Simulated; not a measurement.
# CoW2: one candidate of a structure search

Where does this trial cell of CoW2 go when cell and atoms are let free?

Program: an electronic-structure code. Level of theory: DFT PBE, scalar-relativistic, plane waves, PAW. These are calculated values, not measurements.

## 1. The structure to begin with

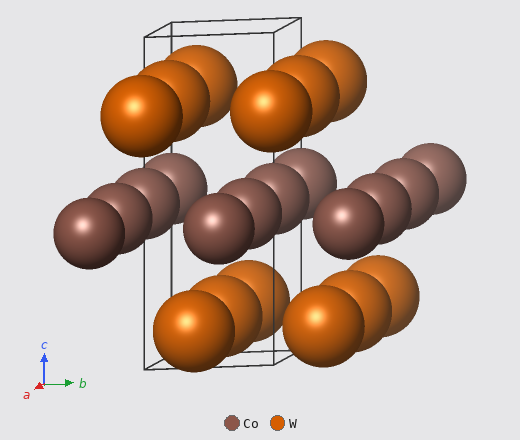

The starting structure, seen slightly off an axis (cobalt brown, tungsten orange). 3×2×1 cells are drawn. Atoms on the faces are drawn again on the opposite ones.

As a file:

```
CELL_PARAMETERS angstrom
2.77067 0.00000 0.00000
-1.38534 2.39947 0.00000
0.00000 0.00000 6.78673
ATOMIC_POSITIONS crystal
Co 0.00000 0.00000 0.50000
W 0.66667 0.33333 0.83333
W 0.33333 0.66667 0.16667
```

The start is an ordering of an alloy on its end members' structure types: elements ordered on the sites of the Ti type, Co/W on Ti (P-3m1, No. 164).

## 2. The guess as it stands, on a coarse mesh

File input.yaml:

```yaml
crystal:
  lattice:
    - [2.77067149, 0.0, 0.0]
    - [-1.38533575, 2.3994719, 0.0]
    - [0.0, 0.0, 6.7867314]
  atoms:
    - { symbol: Co, position: [0.0, 0.0, 0.5], spin: 3.0 }
    - { symbol: W, position: [0.66666667, 0.33333333, 0.83333333] }
    - { symbol: W, position: [0.33333333, 0.66666667, 0.16666667] }
basis:
  ecutwfc: 420
kpoints:
  mp_grid: { grid: [6, 6, 4] }
hamiltonian:
  xc: pbe
scf:
  occupations: { method: gaussian, width: 0.1 }
  lower_state_search: "off"
output:
  forces: true
  stress: true
  eigenvalues: true
  populations: true
magnetization:
  spin_polarized: true
```

On the command line:

```console
dft run input.yaml --threads 1 --pin off --max-ram 2560MiB --backend cpu --events-out ev --progress --plain --runs-dir out
```

The program printed, cut to the lines that bear on the results:

```text
Warning: RAYON_NUM_THREADS=1 ignored (pool sized by the plan → 1); use --threads N
[...]
Pseudopotentials: kind: paw
Pseudopotential: Co, paw, valence charge 17, recommended cutoff 420 eV (normal), Co.paw
Pseudopotential: W, paw, valence charge 14, recommended cutoff 420 eV (normal), W.paw
Functional definition: PBE
[...]
Crystal: 3 atoms, lattice volume = 45.119 Å³
Basis set: ecut = 420 eV, 863 PW (Γ), exchange–correlation on 40×40×96 points (8 copies of the dense FFT grid, shifted against one another)
Bands: 29, of which v1, the nominal top of the filled ones, is band 23 counted from 1 (22 counted from 0)
Symmetry: 12 space group operations
Space group: P-3m1 (ITA 164), of the structure as read, at distance tolerance 3.6e-5 Å
Magnetic group: BNS 164.85 (UNI 1315), of the structure as read, at distance tolerance 3.6e-5 Å
k-points: 24 of 144
[...]
Starting moments: Σ|m| = 3 μB on 1 of 3 sites
[...]
SCF iter   1: F=—  HF=-25894.453331 eV  |F-HF|=—  |Δ(HF+E_count)|=         —  Δρ=8.74e-2 (↑6.43e-2 ↓8.74e-2)  dr2=1.91e0  dr2_m=2.06e0  M=1.613 μB ∫|m|=1.925 μB  β_m=0.30  ethr=3.10e-3  ⟨swp⟩=5.2  Hψ=4908  notcnv=0
[...]
spin=Collinear: Kerker preconditioning applied to the charge; magnetization (m = ρ↑ − ρ↓) channel mixes plain (no charge-response kernel on spin).
[...]
spin-set hold released at iteration 4 (the charge has settled, or the pull on large starting moments outlasts its swing): the magnetisation degrees of freedom join the quasi-Newton model from the next iteration; the mixer history was flushed
[...]
SCF iter  16: F=-25894.401297 eV  HF=-25894.401297 eV  |F-HF|=1.09e-8  |Δ(HF+E_count)|=   3.90e-8  Δρ=2.58e-6 (↑2.20e-6 ↓2.58e-6)  dr2=1.31e-8  dr2_m=1.17e-10  M=1.195 μB ∫|m|=1.395 μB  ethr=2.22e-10  ⟨swp⟩=7.0  Hψ=4850  notcnv=0
[...]
SCF converged after 16 iterations
Magnetization: 1.1946 μB (23.0973 up, 21.9027 down)
Absolute magnetization: 1.4000 μB (∫|ρ↑−ρ↓|, with the PAW one-centre terms)
Spin contamination: 0.0905 ħ² per cell (⟨S²⟩ above its minimum at these occupations)
Per-site moments (μB) at R_I (Å): [(1.231422584800267, 1.142901982851661), (0.0008219265315357799, 1.142901982851661), (0.0008219265315357814, 1.1429019828516611)]
Free energy (F): -25894.401297 eV
[...]
E sigma→0 (E₀):  -25894.396864 eV
Entropy (-TS):   -0.008865 eV (-2.955 meV/atom)
Fermi energy:    19.879074 eV
[...]
--- Forces (eV/Å), atoms counted from 1 ---
  atom   1  Co     0.00000000     0.00000000     0.00000000
  atom   2  W      0.00000000     0.00000000    -3.08482898
  atom   3  W     -0.00000000     0.00000000     3.08482898
[...]
--- Stress (GPa, compression-positive) ---
       -4.310859       0.000000       0.000000
        0.000000      -4.310859       0.000000
        0.000000       0.000000       5.684793
  P = ⅓ Tr σ = -0.9790 GPa (-9.790 kbar)
--- Band table (eV; the first three rows and the last of 48) ---
[...]
--- Löwdin populations: 3 sites ---
  site symbol       q [e]    m [muB]
     0     Co     16.6648     1.2183
     1      W     13.9255     0.0045
     2      W     13.9255     0.0045
  spilling = 0.010761 (of n_electrons = 45.000000)
```

Run time: 7 s. Hardware: 1 thread of Arm Neoverse V1, shared host; peak memory 0.34 GiB.

Per atom:

```tsv
atom	moment in the atom's sphere (μB)	Löwdin electrons
Co1	1.23	16.66
W2	0.00	13.93
W3	0.00	13.93
```

The Löwdin counts miss 0.48 of the 45 electrons, which the atomic orbitals do not span, so they are no charges.

The probe gives pressure -1.0 GPa, largest force 3.08 eV/Å, gap on this mesh none (metal). A cheap, loose relaxation comes first.

## 3. Coarse relaxation

input.yaml: that of step 2 with these lines changed.

```diff
@@ -25 +25,6 @@
   spin_polarized: true
+relax:
+  adjacent_minimum: "off"
+  f_tol: 0.04
+  max_steps: 70
+  cell: { stress_tol: 0.4 }
```

On the command line:

```console
dft run input.yaml --threads 1 --pin off --max-ram 2560MiB --backend cpu --events-out ev --progress --plain --runs-dir out
```

The program printed:

```text
Warning: RAYON_NUM_THREADS=1 ignored (pool sized by the plan → 1); use --threads N
Engine: dft, aarch64-unknown-linux-gnu
Pseudopotentials: kind: paw
Pseudopotential: Co, paw, valence charge 17, recommended cutoff 420 eV (normal), Co.paw
Pseudopotential: W, paw, valence charge 14, recommended cutoff 420 eV (normal), W.paw
Functional definition: PBE
  parameter kappa = 0.804
  parameter beta = 0.06672455060314922
  exchange = pbe_x(kappa = kappa, mu = beta*pi^2/3)
  correlation = pbe_c(beta = beta)
Crystal: 3 atoms, lattice volume = 45.119 Å³
Basis set: ecut = 420 eV, 863 PW (Γ), exchange–correlation on 40×40×96 points (8 copies of the dense FFT grid, shifted against one another)
Bands: 29, of which v1, the nominal top of the filled ones, is band 23 counted from 1 (22 counted from 0)
Symmetry: 12 space group operations
Space group: P-3m1 (ITA 164), of the structure as read, at distance tolerance 3.6e-5 Å
Magnetic group: BNS 164.85 (UNI 1315), of the structure as read, at distance tolerance 3.6e-5 Å
k-points: 24 of 144
Non-local potential: Co, projectors of the file, l = 0: 3, l = 1: 2, l = 2: 3, l = 3: 1
Non-local potential: W, projectors of the file, l = 0: 3, l = 1: 2, l = 2: 2, l = 3: 1
PAW form: soft (Blöchl's): semilocal exchange-correlation on the pseudo side does not see the compensation charge
PAW one-centre angular grid: Co, 590 points (default); XC on 64 Gauss nodes
PAW one-centre angular grid: W, 590 points (default); XC on 64 Gauss nodes
Initial density: superposition of atomic densities (chi_scale 0.1, normalization cell)
Starting moments: Σ|m| = 3 μB on 1 of 3 sites
Initial wavefunctions: pseudopotential atomic-orbital guess
Functional: x = pbe(κ = 0.804, μ = 0.2195149727645171), c = pbe(β = 0.06672455060314922)
SCF iter   1: F=—  HF=-25894.453331 eV  |F-HF|=—  |Δ(HF+E_count)|=         —  Δρ=8.74e-2 (↑6.43e-2 ↓8.74e-2)  dr2=1.91e0  dr2_m=2.06e0  M=1.613 μB ∫|m|=1.925 μB  β_m=0.30  ethr=3.10e-3  ⟨swp⟩=5.2  Hψ=4908  notcnv=0
preconditioner: auto → Kerker (q_TF=auto, 2.727 Å⁻¹)  [metal: Δε(μ)=0.012 eV  Ē_g=5.690 eV  σ=0.100 eV  W_gap=0.07  n_scr=10 (ndim 8)  ℏωp=25.3 eV  f_vac=0.000  D(μ)=3.14/eV (n_scr^D=36)]
spin=Collinear: Kerker preconditioning applied to the charge; magnetization (m = ρ↑ − ρ↓) channel mixes plain (no charge-response kernel on spin).
SCF iter   2: F=—  HF=-25894.305787 eV  |F-HF|=—  |Δ(HF+E_count)|=   1.48e-1  Δρ=7.75e-2 (↑7.75e-2 ↓2.65e-2)  dr2=2.05e0  dr2_m=8.81e-1  M=1.957 μB ∫|m|=2.374 μB  β_m=0.30  ethr=3.10e-3  ⟨swp⟩=2.0  Hψ=1997  notcnv=0  defer=67
SCF iter   3: F=—  HF=-25894.212678 eV  |F-HF|=—  |Δ(HF+E_count)|=   9.31e-2  Δρ=8.72e-2 (↑5.78e-2 ↓8.72e-2)  dr2=9.67e-1  dr2_m=2.05e0  M=1.658 μB ∫|m|=2.034 μB  β_m=0.30  ethr=3.10e-3  ⟨swp⟩=2.0  Hψ=1863  notcnv=0  defer=67
SCF iter   4: F=—  HF=-25894.191404 eV  |F-HF|=—  |Δ(HF+E_count)|=   2.13e-2  Δρ=5.22e-2 (↑4.18e-2 ↓5.22e-2)  dr2=3.92e-2  dr2_m=9.09e-1  M=1.696 μB ∫|m|=2.071 μB  β_m=0.30  ethr=2.15e-3  ⟨swp⟩=2.5  Hψ=2548  notcnv=0  defer=69
Mixer restart at iter 4: flushing history
spin-set hold released at iteration 4 (the charge has settled, or the pull on large starting moments outlasts its swing): the magnetisation degrees of freedom join the quasi-Newton model from the next iteration; the mixer history was flushed
SCF iter   5: F=—  HF=-25894.256984 eV  |F-HF|=—  |Δ(HF+E_count)|=   6.56e-2  Δρ=3.70e-2 (↑3.70e-2 ↓3.68e-2)  dr2=1.14e-2  dr2_m=5.61e-1  M=1.650 μB ∫|m|=2.020 μB  β_m=0.65  ethr=8.71e-5  ⟨swp⟩=2.1  Hψ=1865  notcnv=0  defer=69
SCF iter   6: F=—  HF=-25894.671767 eV  |F-HF|=—  |Δ(HF+E_count)|=   4.15e-1  Δρ=1.09e-1 (↑2.09e-2 ↓1.09e-1)  dr2=8.23e0  dr2_m=8.42e-1  M=0.991 μB ∫|m|=1.302 μB  β_m=0.23  ethr=2.54e-5  ⟨swp⟩=2.9  Hψ=3016  notcnv=0  defer=67  recentre
SCF iter   7: F=—  HF=-25894.364067 eV  |F-HF|=—  |Δ(HF+E_count)|=   3.08e-1  Δρ=1.92e-2 (↑1.92e-2 ↓1.58e-2)  dr2=3.61e-3  dr2_m=1.25e-1  M=1.457 μB ∫|m|=1.774 μB  β_m=0.53  ethr=2.54e-5  ⟨swp⟩=2.7  Hψ=3124  notcnv=0  defer=66
SCF iter   8: F=—  HF=-25894.396660 eV  |F-HF|=—  |Δ(HF+E_count)|=   3.26e-2  Δρ=4.90e-3 (↑4.90e-3 ↓2.85e-3)  dr2=1.34e-3  dr2_m=5.97e-3  M=1.238 μB ∫|m|=1.485 μB  β_m=0.73  ethr=8.02e-6  ⟨swp⟩=2.2  Hψ=2692  notcnv=0  defer=65
SCF iter   9: F=—  HF=-25894.402200 eV  |F-HF|=—  |Δ(HF+E_count)|=   5.54e-3  Δρ=5.84e-3 (↑3.17e-3 ↓5.84e-3)  dr2=3.47e-2  dr2_m=1.22e-3  M=1.206 μB ∫|m|=1.415 μB  β_m=0.87  ethr=2.99e-6  ⟨swp⟩=2.1  Hψ=2532  notcnv=0  defer=62  recentre
SCF iter  10: F=—  HF=-25894.401230 eV  |F-HF|=—  |Δ(HF+E_count)|=   9.70e-4  Δρ=1.75e-3 (↑1.75e-3 ↓9.46e-4)  dr2=1.16e-3  dr2_m=4.47e-4  M=1.187 μB ∫|m|=1.380 μB  β_m=0.74  ethr=2.99e-6  ⟨swp⟩=2.0  Hψ=2473  notcnv=0  defer=62
SCF iter  11: F=—  HF=-25894.401271 eV  |F-HF|=—  |Δ(HF+E_count)|=   4.06e-5  Δρ=8.16e-4 (↑8.16e-4 ↓4.39e-4)  dr2=4.34e-4  dr2_m=6.30e-5  M=1.192 μB ∫|m|=1.388 μB  β_m=0.87  ethr=2.57e-6  ⟨swp⟩=1.0  Hψ=1395  notcnv=0  defer=60
SCF iter  12: F=—  HF=-25894.401293 eV  |F-HF|=—  |Δ(HF+E_count)|=   2.20e-5  Δρ=3.82e-4 (↑3.82e-4 ↓3.81e-4)  dr2=2.60e-4  dr2_m=7.73e-7  M=1.194 μB ∫|m|=1.393 μB  β_m=0.93  ethr=9.66e-7  ⟨swp⟩=1.0  Hψ=1332  notcnv=0  defer=60
SCF iter  13: F=—  HF=-25894.401284 eV  |F-HF|=—  |Δ(HF+E_count)|=   9.19e-6  Δρ=1.43e-4 (↑1.43e-4 ↓7.87e-5)  dr2=1.56e-5  dr2_m=1.65e-6  M=1.195 μB ∫|m|=1.396 μB  β_m=0.97  ethr=5.79e-7  ⟨swp⟩=1.2  Hψ=1347  notcnv=0  defer=60
SCF iter  14: F=—  HF=-25894.401297 eV  |F-HF|=—  |Δ(HF+E_count)|=   1.35e-5  Δρ=4.74e-5 (↑4.74e-5 ↓2.90e-5)  dr2=2.90e-6  dr2_m=7.70e-8  M=1.195 μB ∫|m|=1.395 μB  β_m=0.98  ethr=3.47e-8  ⟨swp⟩=1.1  Hψ=1357  notcnv=0  defer=60
SCF iter  15: F=—  HF=-25894.401297 eV  |F-HF|=—  |Δ(HF+E_count)|=   7.29e-9  Δρ=2.63e-5 (↑1.65e-5 ↓2.63e-5)  dr2=9.17e-7  dr2_m=1.14e-8  M=1.195 μB ∫|m|=1.395 μB  β_m=0.62  ethr=6.44e-9  ⟨swp⟩=1.0  Hψ=1334  notcnv=0  defer=60
SCF iter  16: F=-25894.401297 eV  HF=-25894.401297 eV  |F-HF|=1.11e-8  |Δ(HF+E_count)|=   3.88e-8  Δρ=2.60e-6 (↑2.20e-6 ↓2.60e-6)  dr2=1.32e-8  dr2_m=1.19e-10  M=1.195 μB ∫|m|=1.395 μB  ethr=2.22e-10  ⟨swp⟩=7.0  Hψ=4851  notcnv=0
SCF 1 converged in 16 iterations: F = -25894.401297 eV  dr2 = 1.32e-8
relax step   1: F+E_penalty+E_count = -25894.40129700 eV  Δ(F+E_penalty+E_count) = +0.000e0 eV  max|allowed force component| = 3.085e0 eV/Å  Δτ_max = 0.0000 Å  P = -0.979 GPa  Ω = 45.119 Å³  (16 SCF iters, dr2 threshold 1.00e-7 eV, accepted)
[... 23 lines left out ...]
relax step   2: F+E_penalty+E_count = -25894.61585731 eV  Δ(F+E_penalty+E_count) = -2.146e-1 eV  max|allowed force component| = 1.415e0 eV/Å  Δτ_max = 0.1950 Å  P = -4.109 GPa  Ω = 44.882 Å³  energy of the carried Pulay correction = +1.363e-4 eV  (15 SCF iters, dr2 threshold 3.00e-7 eV, accepted)
[... 21 lines left out ...]
relax step   3: F+E_penalty+E_count = -25894.74075515 eV  Δ(F+E_penalty+E_count) = -1.249e-1 eV  max|allowed force component| = 4.293e-1 eV/Å  Δτ_max = 0.0597 Å  P = -3.654 GPa  Ω = 44.666 Å³  energy of the carried Pulay correction = +2.604e-4 eV  (14 SCF iters, dr2 threshold 3.00e-7 eV, accepted)
[... 17 lines left out ...]
relax step   4: F+E_penalty+E_count = -25894.75650427 eV  Δ(F+E_penalty+E_count) = -1.575e-2 eV  max|allowed force component| = 1.756e-2 eV/Å  Δτ_max = 0.0177 Å  P = +0.567 GPa  Ω = 43.939 Å³  energy of the carried Pulay correction = +6.842e-4 eV  (11 SCF iters, dr2 threshold 3.00e-7 eV, accepted)
[... 12 lines left out ...]
relax step   5: F+E_penalty+E_count = -25894.75689273 eV  Δ(F+E_penalty+E_count) = -3.885e-4 eV  max|allowed force component| = 3.118e-3 eV/Å  Δτ_max = 0.0015 Å  P = -0.081 GPa  Ω = 44.062 Å³  energy of the carried Pulay correction = +6.119e-4 eV  (7 SCF iters, dr2 threshold 3.00e-7 eV, accepted)
[... 12 lines left out ...]
relax step   6: F+E_penalty+E_count = -25894.75635966 eV  Δ(F+E_penalty+E_count) = +5.331e-4 eV  max|allowed force component| = 3.258e-3 eV/Å  Δτ_max = 0.0000 Å  P = -0.088 GPa  Ω = 44.062 Å³  stress off target by 1.29e-1 GPa  SCF on the basis re-selected at this cell (its energy is not comparable with the rows above)  (7 SCF iters)
basis re-selected at this cell: Δ(F+E_penalty+E_count) = +5.331e-4 eV, ΔP = -0.007 GPa vs the last step (what re-selecting the basis moved, of the pressure what is left beyond the Pulay correction that the steps carried, after the strain that the cell walked since its last selection, with what the two solves' SCF thresholds leave and, on support functions, any second-order correction that the steps lacked; it is no measure of the basis error at this ecutwfc). This SCF's stress stands 1.29e-1 GPa from its target on what of the cell is left free (relax.cell.stress_tol is 4.00e-1 GPa) and its largest allowed force component is 3.26e-3 eV/Å (relax.f_tol is 4.00e-2 eV/Å): within both
SCF converged after 7 iterations
Magnetization: 1.0578 μB (23.0289 up, 21.9711 down)
Absolute magnetization: 1.2061 μB (∫|ρ↑−ρ↓|, with the PAW one-centre terms)
Spin contamination: 0.0603 ħ² per cell (⟨S²⟩ above its minimum at these occupations)
Per-site moments (μB) at R_I (Å): [(1.0652997424748953, 1.0989372267953492), (0.006223581378710458, 1.0989372267953492), (0.006223581378710538, 1.0989372267953494)]
Free energy (F): -25894.756360 eV
Harris-Foulkes:  -25894.756360 eV  (|F-HF|=1.31e-10)
Internal energy: -25894.744080 eV  (E = F + TS)
E sigma→0 (E₀):  -25894.750220 eV
Entropy (-TS):   -0.012280 eV (-4.093 meV/atom)
Fermi energy:    20.459821 eV
--- Per-component energies (eV) ---
  E_band       = -422.450613
  E_kinetic    = 1352.145298
  E_local      = -4614.088638  (includes V_loc(G=0)·N_el)
  E_nonlocal   = 455.257023
  E_hartree    = 1901.514019
  E_xc         = -691.999170
  E_vxc        = -681.610192  (∫ρ·V_xc dr)
  E_paw        = -18639.397353  (= ΣΔE_a)
  E_vpaw       = -737.181312  (= ΣTr[D̂ρ^β])
  E_aug_tail   = -0.000042  (compensation charges beyond the density's cutoff)
  E_ewald      = -5658.175216
  E_smearing   = -0.012280  (= −TS)
  E_closure    = 0.000000  (closes the sum)
  Σ components = -25894.756360   (vs F -25894.756360, Δ=0.00e0)
--- Forces (eV/Å), atoms counted from 1 ---
  atom   1  Co     0.00000000     0.00000000     0.00000000
  atom   2  W      0.00000000    -0.00000000    -0.00325839
  atom   3  W     -0.00000000     0.00000000     0.00325839
  max |Σ_I F_I| component: 4.63e-18 eV/Å
--- Stress (GPa, compression-positive) ---
       -0.129443       0.000000      -0.000000
        0.000000      -0.129443       0.000000
       -0.000000       0.000000      -0.005140
  P = ⅓ Tr σ = -0.0880 GPa (-0.880 kbar)
--- Band table (eV; the first three rows and the last of 48) ---
  k-point 0 ↑: bands = ["-75.0888", "-53.2370", "-53.2027", "-38.3887", "-38.3887", "-38.1842", "-17.8030", "-17.3427", "-16.8314", "-16.8314", "-16.7884", "-16.7884", "11.4694", "13.9401", "15.2675", "18.2976", "18.2976", "18.3704", "18.8001", "18.8001", "18.8714", "19.4359", "20.0672", "20.0672", "20.7140", "20.7140", "23.5238", "23.5238", "24.3179"]
[... 3 lines left out ...]
--- Relaxed structure (5 steps of the walk, 5 accepted, 1 SCFs on fresh bases) ---
  F+E_penalty+E_count = -25894.75635966 eV   max|allowed force component| = 3.258e-3 eV/Å   (the final SCF, on the basis selected at the relaxed cell)
  cell:  # Å, volume = 44.0622 Å³
    - [2.7395736027102195, 2.854350697732658e-9, 1.5605398190358259e-18]
    - [-1.3697868038270498, 2.3725403340571316, -6.333098471977113e-19]
    - [3.822526278823148e-18, 4.1566583042993474e-19, 6.77906891036133]
  atoms:
    - { symbol: Co, position: [-1.925929944387236e-34, 2.1666711874356403e-34, 0.49999999999999994] }
    - { symbol: W, position: [0.6666666666666665, 0.3333333333333333, 0.81622930757955] }
    - { symbol: W, position: [0.3333333333333333, 0.6666666666666666, 0.1837706924204496] }
--- Löwdin populations: 3 sites ---
  site symbol       q [e]    m [muB]
     0     Co     16.6691     1.0489
     1      W     13.9260     0.0162
     2      W     13.9260     0.0162
  spilling = 0.010644 (of n_electrons = 45.000000)
```

Run time: 32 s. Hardware: 1 thread of Arm Neoverse V1, shared host; peak memory 0.35 GiB.

Relaxation path:

| step | E - E(step 1) (eV/cell) | largest force component (eV/Å) | pressure (GPa) | volume (Å³) |
| --- | --- | --- | --- | --- |
| 1 | 0.0000 | 3.0848 | -0.98 | 45.12 |
| 2 | -0.2146 | 1.4149 | -4.11 | 44.88 |
| 3 | -0.3395 | 0.4293 | -3.65 | 44.67 |
| 4 | -0.3552 | 0.0176 | 0.57 | 43.94 |
| 5 | -0.3556 | 0.0031 | -0.08 | 44.06 |
| 6 | -0.3551 | 0.0033 | -0.09 | 44.06 |

Step 1 is the start. Step 6 repeats the geometry before it on a plane-wave basis chosen anew for that cell, so its energy need not be comparable with the rows above.

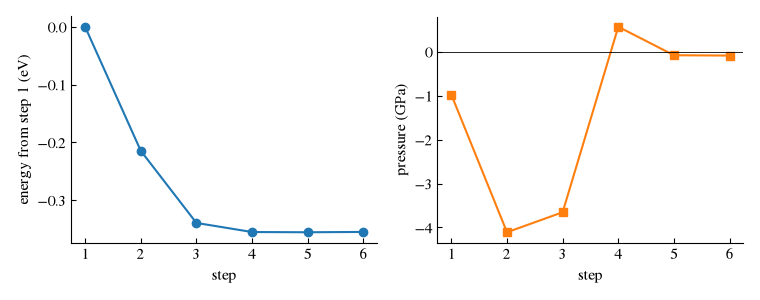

Energy and pressure along the relaxation.

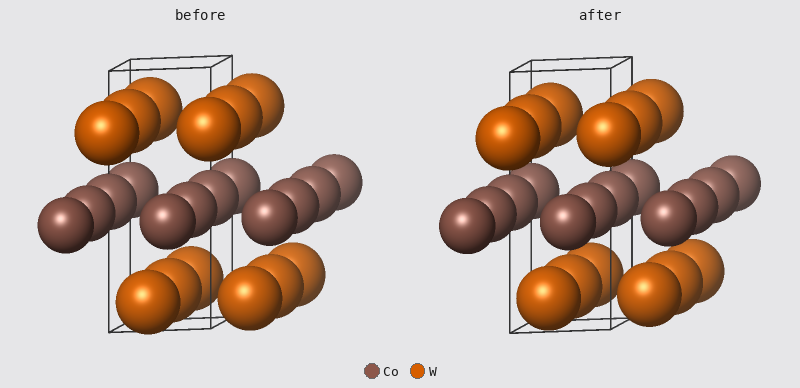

The structure before (left) and after (right) the relaxation, drawn at the same scale.

|  | before | after | change |
| --- | --- | --- | --- |
| a (Å) | 2.771 | 2.740 | -1.1 % |
| b (Å) | 2.771 | 2.740 | -1.1 % |
| c (Å) | 6.787 | 6.779 | -0.1 % |
| volume (Å³/atom) | 15.04 | 14.69 | -2.3 % |
| shortest distance (Å) | 2.771 | 2.664 | -3.8 % |
| space group (0.01 Å) | P-3m1 | P-3m1 | same |

The run keeps the 12 symmetry operations of the start, so it could not have lowered the symmetry.

By site:

```tsv
atom	moment in the atom's sphere (μB)	Löwdin electrons
Co1	1.07	16.67
W2	0.01	13.93
W3	0.01	13.93
```

The Löwdin counts miss 0.48 of the 45 electrons, which the atomic orbitals do not span, so they are no charges.

[end of part 1 of 2]
